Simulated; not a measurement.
# SiH₂OF₂: molecular dynamics (part 1 of 3)

- system: SiH₂OF₂
- method: RKS LDA/6-31G*

It belongs to a series of runs on one base structure; here: dynamics from the start.

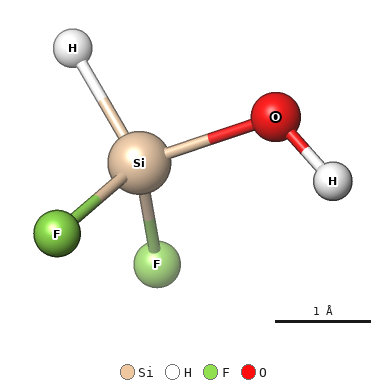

**Figure 1.** The input geometry (ball-and-stick view, seen at a tilt).

Input:
```yaml
crystal:
  periodic: [false, false, false]
  atoms:
    - { symbol: Si, position_ang: [-0.083655, -0.028035, 0.074785] }
    - { symbol: H, position_ang: [0.154964, -0.036143, 1.536211] }
    - { symbol: F, position_ang: [1.28827, 0.116617, -0.724398] }
    - { symbol: O, position_ang: [-1.087575, 1.212164, -0.246068] }
    - { symbol: H, position_ang: [-1.356436, 1.363385, -1.172585] }
    - { symbol: F, position_ang: [-0.705468, -1.414388, -0.408145] }
basis:
  gaussian: { orbitals: "6-31G*" }
hamiltonian:
  xc: lda
md:
  timestep: 0.5
  n_steps: 250
  ensemble: nve
  temperature: 1500.0
  initial_velocities: maxwell_boltzmann
  seed: 604146
  masses: [{ species: H, mass: 3.016 }]
```

Launch command:
```bash
dft run input.yaml --threads 1 --pin off --max-ram 2048MiB --backend cpu --events-out ev --progress --plain --runs-dir out
```

Log:
```
Engine: dft, aarch64-unknown-linux-gnu
Functional definition: SPW92
  exchange = slater_x
  correlation = pw_c
685 factors; their error is unknown
mean field evaluation 1: about -15307.5905 eV, gradient 6.3e1 eV
mean field evaluation 2: about -15286.6023 eV, gradient 1.2e2 eV
mean field evaluation 4: about -15313.6829 eV, gradient 7.9e0 eV
mean field evaluation 8: about -15313.7270 eV, gradient 7.3e-2 eV
mean field -15313.72698237 eV, -562.7690865850 hartree, gradient 3.6e-5 eV, S^2 0.000000; 0 other end points of the search recorded, 0 dependent functions left out
the calculation of the forces begins
reference -15313.72701357 eV, -562.7690877317 hartree; 21, 21 occupied and 47, 47 virtual orbitals, 685 factors
md step     0: t =     0.00 fs  T =  1500.0 K  F+E_penalty+E_count = -15313.72698237 eV  E_kin = 0.775560 eV  conserved = -15312.95142237 eV  (24 SCF iters)
these checks for a lower state are left out or cut short: starts, cluster_reference, orbital_swaps, neighbouring_geometries, increment
685 factors; their error is unknown
mean field evaluation 16: about -15313.7701 eV, gradient 7.5e-1 eV
mean field -15313.72415240 eV, -562.7689825855 hartree, gradient 1.3e-5 eV, S^2 0.000000; 0 other end points of the search recorded, 0 dependent functions left out
the calculation of the forces begins
reference -15313.72418359 eV, -562.7689837320 hartree; 21, 21 occupied and 47, 47 virtual orbitals, 685 factors
md step     1: t =     0.50 fs  T =  1494.6 K  F+E_penalty+E_count = -15313.72415240 eV  E_kin = 0.772759 eV  conserved = -15312.95139295 eV  (27 SCF iters)
[... from here on the SCF iterations and repeated set-up lines of each step are left out, up to the last step ...]
md step     2: t =     1.00 fs  T =  1478.7 K  F+E_penalty+E_count = -15313.71591732 eV  E_kin = 0.764566 eV  conserved = -15312.95135108 eV  (26 SCF iters)
md step     3: t =     1.50 fs  T =  1453.6 K  F+E_penalty+E_count = -15313.70286046 eV  E_kin = 0.751559 eV  conserved = -15312.95130096 eV  (26 SCF iters)
md step     4: t =     2.00 fs  T =  1420.5 K  F+E_penalty+E_count = -15313.68570357 eV  E_kin = 0.734456 eV  conserved = -15312.95124747 eV  (26 SCF iters)
md step     5: t =     2.50 fs  T =  1381.0 K  F+E_penalty+E_count = -15313.66522883 eV  E_kin = 0.714033 eV  conserved = -15312.95119605 eV  (26 SCF iters)
md step     6: t =     3.00 fs  T =  1336.5 K  F+E_penalty+E_count = -15313.64219667 eV  E_kin = 0.691046 eV  conserved = -15312.95115105 eV  (26 SCF iters)
md step     7: t =     3.50 fs  T =  1288.4 K  F+E_penalty+E_count = -15313.61727772 eV  E_kin = 0.666162 eV  conserved = -15312.95111541 eV  (26 SCF iters)
md step     8: t =     4.00 fs  T =  1237.7 K  F+E_penalty+E_count = -15313.59101010 eV  E_kin = 0.639921 eV  conserved = -15312.95108935 eV  (26 SCF iters)
md step     9: t =     4.50 fs  T =  1185.1 K  F+E_penalty+E_count = -15313.56379204 eV  E_kin = 0.612721 eV  conserved = -15312.95107075 eV  (27 SCF iters)
md step    10: t =     5.00 fs  T =  1131.2 K  F+E_penalty+E_count = -15313.53590897 eV  E_kin = 0.584851 eV  conserved = -15312.95105754 eV  (27 SCF iters)
md step    11: t =     5.50 fs  T =  1076.4 K  F+E_penalty+E_count = -15313.50757825 eV  E_kin = 0.556533 eV  conserved = -15312.95104514 eV  (27 SCF iters)
md step    12: t =     6.00 fs  T =  1021.2 K  F+E_penalty+E_count = -15313.47900817 eV  E_kin = 0.527978 eV  conserved = -15312.95103012 eV  (27 SCF iters)
md step    13: t =     6.50 fs  T =   966.0 K  F+E_penalty+E_count = -15313.45044715 eV  E_kin = 0.499436 eV  conserved = -15312.95101144 eV  (27 SCF iters)
md step    14: t =     7.00 fs  T =   911.4 K  F+E_penalty+E_count = -15313.42221085 eV  E_kin = 0.471223 eV  conserved = -15312.95098790 eV  (27 SCF iters)
md step    15: t =     7.50 fs  T =   858.2 K  F+E_penalty+E_count = -15313.39469110 eV  E_kin = 0.443730 eV  conserved = -15312.95096065 eV  (27 SCF iters)
md step    16: t =     8.00 fs  T =   807.3 K  F+E_penalty+E_count = -15313.36833842 eV  E_kin = 0.417407 eV  conserved = -15312.95093180 eV  (27 SCF iters)
md step    17: t =     8.50 fs  T =   759.6 K  F+E_penalty+E_count = -15313.34362896 eV  E_kin = 0.392725 eV  conserved = -15312.95090387 eV  (27 SCF iters)
md step    18: t =     9.00 fs  T =   715.9 K  F+E_penalty+E_count = -15313.32102273 eV  E_kin = 0.370143 eV  conserved = -15312.95087953 eV  (24 SCF iters)
md step    19: t =     9.50 fs  T =   677.0 K  F+E_penalty+E_count = -15313.30092058 eV  E_kin = 0.350060 eV  conserved = -15312.95086108 eV  (27 SCF iters)
md step    20: t =    10.00 fs  T =   643.6 K  F+E_penalty+E_count = -15313.28362717 eV  E_kin = 0.332777 eV  conserved = -15312.95085015 eV  (27 SCF iters)
md step    21: t =    10.50 fs  T =   616.0 K  F+E_penalty+E_count = -15313.26932402 eV  E_kin = 0.318477 eV  conserved = -15312.95084751 eV  (27 SCF iters)
md step    22: t =    11.00 fs  T =   594.2 K  F+E_penalty+E_count = -15313.25805602 eV  E_kin = 0.307203 eV  conserved = -15312.95085312 eV  (27 SCF iters)
md step    23: t =    11.50 fs  T =   578.0 K  F+E_penalty+E_count = -15313.24973175 eV  E_kin = 0.298866 eV  conserved = -15312.95086618 eV  (27 SCF iters)
md step    24: t =    12.00 fs  T =   567.2 K  F+E_penalty+E_count = -15313.24413730 eV  E_kin = 0.293252 eV  conserved = -15312.95088489 eV  (27 SCF iters)
md step    25: t =    12.50 fs  T =   561.0 K  F+E_penalty+E_count = -15313.24096316 eV  E_kin = 0.290056 eV  conserved = -15312.95090712 eV  (27 SCF iters)
md step    26: t =    13.00 fs  T =   558.8 K  F+E_penalty+E_count = -15313.23983981 eV  E_kin = 0.288910 eV  conserved = -15312.95093024 eV  (27 SCF iters)
md step    27: t =    13.50 fs  T =   559.8 K  F+E_penalty+E_count = -15313.24037969 eV  E_kin = 0.289428 eV  conserved = -15312.95095165 eV  (27 SCF iters)
md step    28: t =    14.00 fs  T =   563.3 K  F+E_penalty+E_count = -15313.24221993 eV  E_kin = 0.291251 eV  conserved = -15312.95096898 eV  (27 SCF iters)
md step    29: t =    14.50 fs  T =   568.8 K  F+E_penalty+E_count = -15313.24506006 eV  E_kin = 0.294079 eV  conserved = -15312.95098071 eV  (27 SCF iters)
md step    30: t =    15.00 fs  T =   575.8 K  F+E_penalty+E_count = -15313.24868809 eV  E_kin = 0.297702 eV  conserved = -15312.95098629 eV  (27 SCF iters)
md step    31: t =    15.50 fs  T =   584.1 K  F+E_penalty+E_count = -15313.25298972 eV  E_kin = 0.302003 eV  conserved = -15312.95098650 eV  (27 SCF iters)
md step    32: t =    16.00 fs  T =   593.7 K  F+E_penalty+E_count = -15313.25793713 eV  E_kin = 0.306954 eV  conserved = -15312.95098337 eV  (27 SCF iters)
md step    33: t =    16.50 fs  T =   604.6 K  F+E_penalty+E_count = -15313.26355807 eV  E_kin = 0.312578 eV  conserved = -15312.95098001 eV  (27 SCF iters)
md step    34: t =    17.00 fs  T =   616.8 K  F+E_penalty+E_count = -15313.26989073 eV  E_kin = 0.318910 eV  conserved = -15312.95098030 eV  (27 SCF iters)
md step    35: t =    17.50 fs  T =   630.4 K  F+E_penalty+E_count = -15313.27693081 eV  E_kin = 0.325945 eV  conserved = -15312.95098569 eV  (27 SCF iters)
md step    36: t =    18.00 fs  T =   645.2 K  F+E_penalty+E_count = -15313.28459273 eV  E_kin = 0.333594 eV  conserved = -15312.95099888 eV  (25 SCF iters)
md step    37: t =    18.50 fs  T =   660.8 K  F+E_penalty+E_count = -15313.29268079 eV  E_kin = 0.341661 eV  conserved = -15312.95101951 eV  (26 SCF iters)
md step    38: t =    19.00 fs  T =   676.6 K  F+E_penalty+E_count = -15313.30089123 eV  E_kin = 0.349845 eV  conserved = -15312.95104603 eV  (26 SCF iters)
md step    39: t =    19.50 fs  T =   691.9 K  F+E_penalty+E_count = -15313.30883733 eV  E_kin = 0.357762 eV  conserved = -15312.95107539 eV  (27 SCF iters)
md step    40: t =    20.00 fs  T =   705.9 K  F+E_penalty+E_count = -15313.31609508 eV  E_kin = 0.364991 eV  conserved = -15312.95110409 eV  (27 SCF iters)
md step    41: t =    20.50 fs  T =   717.8 K  F+E_penalty+E_count = -15313.32225763 eV  E_kin = 0.371129 eV  conserved = -15312.95112871 eV  (27 SCF iters)
md step    42: t =    21.00 fs  T =   726.9 K  F+E_penalty+E_count = -15313.32698739 eV  E_kin = 0.375841 eV  conserved = -15312.95114645 eV  (27 SCF iters)
md step    43: t =    21.50 fs  T =   732.8 K  F+E_penalty+E_count = -15313.33005695 eV  E_kin = 0.378901 eV  conserved = -15312.95115580 eV  (27 SCF iters)
md step    44: t =    22.00 fs  T =   735.4 K  F+E_penalty+E_count = -15313.33137236 eV  E_kin = 0.380216 eV  conserved = -15312.95115655 eV  (27 SCF iters)
md step    45: t =    22.50 fs  T =   734.6 K  F+E_penalty+E_count = -15313.33097789 eV  E_kin = 0.379829 eV  conserved = -15312.95114927 eV  (27 SCF iters)
md step    46: t =    23.00 fs  T =   730.9 K  F+E_penalty+E_count = -15313.32904560 eV  E_kin = 0.377910 eV  conserved = -15312.95113521 eV  (27 SCF iters)
md step    47: t =    23.50 fs  T =   724.8 K  F+E_penalty+E_count = -15313.32585373 eV  E_kin = 0.374738 eV  conserved = -15312.95111615 eV  (27 SCF iters)
md step    48: t =    24.00 fs  T =   716.9 K  F+E_penalty+E_count = -15313.32175818 eV  E_kin = 0.370665 eV  conserved = -15312.95109362 eV  (27 SCF iters)
md step    49: t =    24.50 fs  T =   708.1 K  F+E_penalty+E_count = -15313.31716375 eV  E_kin = 0.366094 eV  conserved = -15312.95106976 eV  (27 SCF iters)
md step    50: t =    25.00 fs  T =   699.1 K  F+E_penalty+E_count = -15313.31249447 eV  E_kin = 0.361449 eV  conserved = -15312.95104594 eV  (27 SCF iters)
md step    51: t =    25.50 fs  T =   690.8 K  F+E_penalty+E_count = -15313.30816888 eV  E_kin = 0.357146 eV  conserved = -15312.95102304 eV  (27 SCF iters)
md step    52: t =    26.00 fs  T =   683.9 K  F+E_penalty+E_count = -15313.30458029 eV  E_kin = 0.353578 eV  conserved = -15312.95100232 eV  (27 SCF iters)
md step    53: t =    26.50 fs  T =   679.0 K  F+E_penalty+E_count = -15313.30208025 eV  E_kin = 0.351096 eV  conserved = -15312.95098449 eV  (27 SCF iters)
md step    54: t =    27.00 fs  T =   676.9 K  F+E_penalty+E_count = -15313.30096799 eV  E_kin = 0.349998 eV  conserved = -15312.95096983 eV  (27 SCF iters)
md step    55: t =    27.50 fs  T =   677.9 K  F+E_penalty+E_count = -15313.30148510 eV  E_kin = 0.350527 eV  conserved = -15312.95095847 eV  (25 SCF iters)
md step    56: t =    28.00 fs  T =   682.5 K  F+E_penalty+E_count = -15313.30381464 eV  E_kin = 0.352864 eV  conserved = -15312.95095055 eV  (27 SCF iters)
md step    57: t =    28.50 fs  T =   690.7 K  F+E_penalty+E_count = -15313.30808336 eV  E_kin = 0.357138 eV  conserved = -15312.95094566 eV  (26 SCF iters)
md step    58: t =    29.00 fs  T =   702.9 K  F+E_penalty+E_count = -15313.31436719 eV  E_kin = 0.363424 eV  conserved = -15312.95094365 eV  (27 SCF iters)
md step    59: t =    29.50 fs  T =   719.0 K  F+E_penalty+E_count = -15313.32269535 eV  E_kin = 0.371751 eV  conserved = -15312.95094456 eV  (27 SCF iters)
md step    60: t =    30.00 fs  T =   739.0 K  F+E_penalty+E_count = -15313.33305082 eV  E_kin = 0.382102 eV  conserved = -15312.95094883 eV  (26 SCF iters)
md step    61: t =    30.50 fs  T =   762.8 K  F+E_penalty+E_count = -15313.34536368 eV  E_kin = 0.394406 eV  conserved = -15312.95095749 eV  (27 SCF iters)
md step    62: t =    31.00 fs  T =   790.1 K  F+E_penalty+E_count = -15313.35949514 eV  E_kin = 0.408523 eV  conserved = -15312.95097178 eV  (26 SCF iters)
md step    63: t =    31.50 fs  T =   820.5 K  F+E_penalty+E_count = -15313.37521519 eV  E_kin = 0.424221 eV  conserved = -15312.95099394 eV  (25 SCF iters)
md step    64: t =    32.00 fs  T =   853.2 K  F+E_penalty+E_count = -15313.39217455 eV  E_kin = 0.441149 eV  conserved = -15312.95102507 eV  (25 SCF iters)
md step    65: t =    32.50 fs  T =   887.4 K  F+E_penalty+E_count = -15313.40988465 eV  E_kin = 0.458819 eV  conserved = -15312.95106556 eV  (25 SCF iters)
md step    66: t =    33.00 fs  T =   921.8 K  F+E_penalty+E_count = -15313.42771169 eV  E_kin = 0.476597 eV  conserved = -15312.95111424 eV  (26 SCF iters)
md step    67: t =    33.50 fs  T =   954.9 K  F+E_penalty+E_count = -15313.44489445 eV  E_kin = 0.493726 eV  conserved = -15312.95116827 eV  (26 SCF iters)
md step    68: t =    34.00 fs  T =   985.2 K  F+E_penalty+E_count = -15313.46058890 eV  E_kin = 0.509366 eV  conserved = -15312.95122319 eV  (26 SCF iters)
md step    69: t =    34.50 fs  T =  1010.9 K  F+E_penalty+E_count = -15313.47393603 eV  E_kin = 0.522662 eV  conserved = -15312.95127366 eV  (26 SCF iters)
md step    70: t =    35.00 fs  T =  1030.5 K  F+E_penalty+E_count = -15313.48414323 eV  E_kin = 0.532828 eV  conserved = -15312.95131482 eV  (26 SCF iters)
md step    71: t =    35.50 fs  T =  1042.9 K  F+E_penalty+E_count = -15313.49056321 eV  E_kin = 0.539221 eV  conserved = -15312.95134228 eV  (26 SCF iters)
md step    72: t =    36.00 fs  T =  1047.1 K  F+E_penalty+E_count = -15313.49275979 eV  E_kin = 0.541406 eV  conserved = -15312.95135376 eV  (27 SCF iters)
md step    73: t =    36.50 fs  T =  1042.9 K  F+E_penalty+E_count = -15313.49054629 eV  E_kin = 0.539198 eV  conserved = -15312.95134863 eV  (27 SCF iters)
md step    74: t =    37.00 fs  T =  1030.2 K  F+E_penalty+E_count = -15313.48399460 eV  E_kin = 0.532666 eV  conserved = -15312.95132834 eV  (27 SCF iters)
md step    75: t =    37.50 fs  T =  1009.8 K  F+E_penalty+E_count = -15313.47341395 eV  E_kin = 0.522118 eV  conserved = -15312.95129557 eV  (24 SCF iters)
md step    76: t =    38.00 fs  T =   982.6 K  F+E_penalty+E_count = -15313.45930699 eV  E_kin = 0.508053 eV  conserved = -15312.95125444 eV  (27 SCF iters)
md step    77: t =    38.50 fs  T =   949.8 K  F+E_penalty+E_count = -15313.44230902 eV  E_kin = 0.491100 eV  conserved = -15312.95120898 eV  (27 SCF iters)
md step    78: t =    39.00 fs  T =   912.8 K  F+E_penalty+E_count = -15313.42312258 eV  E_kin = 0.471959 eV  conserved = -15312.95116337 eV  (27 SCF iters)
md step    79: t =    39.50 fs  T =   872.9 K  F+E_penalty+E_count = -15313.40245300 eV  E_kin = 0.451332 eV  conserved = -15312.95112116 eV  (27 SCF iters)
md step    80: t =    40.00 fs  T =   831.4 K  F+E_penalty+E_count = -15313.38095311 eV  E_kin = 0.429868 eV  conserved = -15312.95108471 eV  (26 SCF iters)
md step    81: t =    40.50 fs  T =   789.4 K  F+E_penalty+E_count = -15313.35918263 eV  E_kin = 0.408127 eV  conserved = -15312.95105565 eV  (27 SCF iters)
md step    82: t =    41.00 fs  T =   747.6 K  F+E_penalty+E_count = -15313.33758325 eV  E_kin = 0.386549 eV  conserved = -15312.95103446 eV  (26 SCF iters)
md step    83: t =    41.50 fs  T =   706.8 K  F+E_penalty+E_count = -15313.31647204 eV  E_kin = 0.365452 eV  conserved = -15312.95102039 eV  (27 SCF iters)
md step    84: t =    42.00 fs  T =   667.3 K  F+E_penalty+E_count = -15313.29605240 eV  E_kin = 0.345040 eV  conserved = -15312.95101200 eV  (27 SCF iters)
md step    85: t =    42.50 fs  T =   629.4 K  F+E_penalty+E_count = -15313.27643867 eV  E_kin = 0.325432 eV  conserved = -15312.95100689 eV  (27 SCF iters)
md step    86: t =    43.00 fs  T =   593.2 K  F+E_penalty+E_count = -15313.25769221 eV  E_kin = 0.306690 eV  conserved = -15312.95100268 eV  (27 SCF iters)
md step    87: t =    43.50 fs  T =   558.7 K  F+E_penalty+E_count = -15313.23986049 eV  E_kin = 0.288864 eV  conserved = -15312.95099697 eV  (27 SCF iters)
md step    88: t =    44.00 fs  T =   526.1 K  F+E_penalty+E_count = -15313.22301364 eV  E_kin = 0.272026 eV  conserved = -15312.95098769 eV  (27 SCF iters)
md step    89: t =    44.50 fs  T =   495.7 K  F+E_penalty+E_count = -15313.20727235 eV  E_kin = 0.256297 eV  conserved = -15312.95097542 eV  (27 SCF iters)
md step    90: t =    45.00 fs  T =   467.8 K  F+E_penalty+E_count = -15313.19281332 eV  E_kin = 0.241854 eV  conserved = -15312.95095977 eV  (27 SCF iters)
md step    91: t =    45.50 fs  T =   442.7 K  F+E_penalty+E_count = -15313.17986201 eV  E_kin = 0.228919 eV  conserved = -15312.95094318 eV  (27 SCF iters)
md step    92: t =    46.00 fs  T =   421.1 K  F+E_penalty+E_count = -15313.16866013 eV  E_kin = 0.217732 eV  conserved = -15312.95092822 eV  (27 SCF iters)
md step    93: t =    46.50 fs  T =   403.3 K  F+E_penalty+E_count = -15313.15942351 eV  E_kin = 0.208506 eV  conserved = -15312.95091801 eV  (25 SCF iters)
md step    94: t =    47.00 fs  T =   389.5 K  F+E_penalty+E_count = -15313.15229606 eV  E_kin = 0.201381 eV  conserved = -15312.95091488 eV  (27 SCF iters)
md step    95: t =    47.50 fs  T =   379.8 K  F+E_penalty+E_count = -15313.14731417 eV  E_kin = 0.196394 eV  conserved = -15312.95091988 eV  (27 SCF iters)
md step    96: t =    48.00 fs  T =   374.2 K  F+E_penalty+E_count = -15313.14439114 eV  E_kin = 0.193459 eV  conserved = -15312.95093238 eV  (27 SCF iters)
md step    97: t =    48.50 fs  T =   372.1 K  F+E_penalty+E_count = -15313.14332717 eV  E_kin = 0.192377 eV  conserved = -15312.95095044 eV  (26 SCF iters)
md step    98: t =    49.00 fs  T =   373.0 K  F+E_penalty+E_count = -15313.14384195 eV  E_kin = 0.192871 eV  conserved = -15312.95097049 eV  (26 SCF iters)
md step    99: t =    49.50 fs  T =   376.4 K  F+E_penalty+E_count = -15313.14562471 eV  E_kin = 0.194635 eV  conserved = -15312.95098926 eV  (26 SCF iters)
md step   100: t =    50.00 fs  T =   381.8 K  F+E_penalty+E_count = -15313.14838589 eV  E_kin = 0.197382 eV  conserved = -15312.95100374 eV  (26 SCF iters)
md step   101: t =    50.50 fs  T =   388.5 K  F+E_penalty+E_count = -15313.15190260 eV  E_kin = 0.200890 eV  conserved = -15312.95101258 eV  (25 SCF iters)
md step   102: t =    51.00 fs  T =   396.5 K  F+E_penalty+E_count = -15313.15604474 eV  E_kin = 0.205030 eV  conserved = -15312.95101487 eV  (26 SCF iters)
md step   103: t =    51.50 fs  T =   405.7 K  F+E_penalty+E_count = -15313.16078399 eV  E_kin = 0.209772 eV  conserved = -15312.95101237 eV  (27 SCF iters)
md step   104: t =    52.00 fs  T =   416.2 K  F+E_penalty+E_count = -15313.16617671 eV  E_kin = 0.215171 eV  conserved = -15312.95100595 eV  (27 SCF iters)
md step   105: t =    52.50 fs  T =   428.1 K  F+E_penalty+E_count = -15313.17233745 eV  E_kin = 0.221339 eV  conserved = -15312.95099860 eV  (27 SCF iters)
md step   106: t =    53.00 fs  T =   441.8 K  F+E_penalty+E_count = -15313.17939730 eV  E_kin = 0.228404 eV  conserved = -15312.95099326 eV  (27 SCF iters)
md step   107: t =    53.50 fs  T =   457.4 K  F+E_penalty+E_count = -15313.18746026 eV  E_kin = 0.236468 eV  conserved = -15312.95099196 eV  (27 SCF iters)
md step   108: t =    54.00 fs  T =   474.9 K  F+E_penalty+E_count = -15313.19656474 eV  E_kin = 0.245568 eV  conserved = -15312.95099704 eV  (27 SCF iters)
```

The LDA/6-31G* dynamics run behind this (6 atoms in its input) took 3.4 min on one thread of Arm Neoverse V2, with a peak memory of 0.1 GiB. The host was shared, and the program was a development build.
